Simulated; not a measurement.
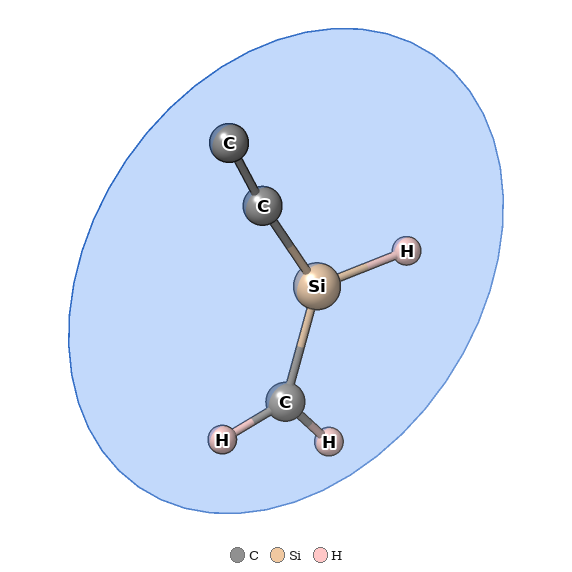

All proper rotation axes (lines) and mirror planes (discs) of the structure are drawn in. Depth is shown by fading: the farther an atom, the more it takes the colour of the background. Charge −1, singlet. The geometry was computed by an optimisation with PBE-D4/def2-SVPD. No frequency run is at hand to confirm it as a minimum.

Q: Name the symmetry elements and the point group.

A: It has 1 mirror plane. Point group Cs. The group has 2 operations. The geometry is achiral, and symmetry allows a dipole moment.

The calculation behind this (7 atoms in its input) took 6.5 s (wall time) on 2 threads of Intel Xeon 6975P-C. The host was shared with other jobs. The program was a development build.
